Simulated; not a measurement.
# States layer by layer in Ca/Ir(111)

The density of states of Ca/Ir(111), projected onto the atoms of each layer (PBEsol, 7 × 7 k-points in the plane). Symbols along the top name the layers, the dashed line is the Fermi level. The brightest or darkest 1 % of values share one colour.

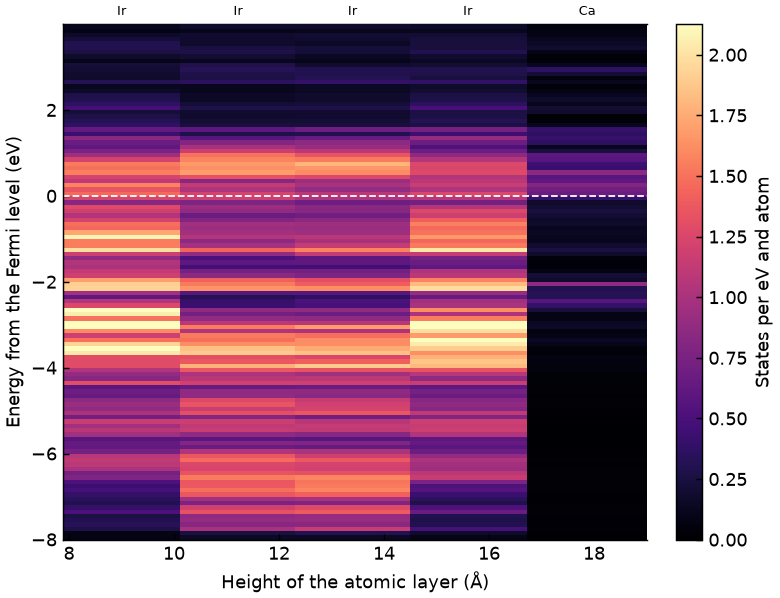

The filled Ca states in this window gather around −2.3 eV: 48 % of them lie within 0.75 eV of it. Within 1 eV of the Fermi level the Ir layer at 9.0 Å has the most states, 1.35 per eV and atom, and the Ca layer at 17.9 Å (one atom a cell, where full layers have four) the fewest, 0.41. There is one Ca atom to 25.5 Å² of surface. Ca sits on the upper face alone, in fcc hollows; whether it would rather sit elsewhere isn't told here. The lower face is bare. Spin–orbit coupling is left out.

Values given without a source come from calculations.

The run (relaxation of atoms and DOS, PBEsol, CaIr16, 17 atoms, k-mesh 7×7×1, cutoff 420 eV) took 5 min on 4 threads of Arm Neoverse V1, shared host.
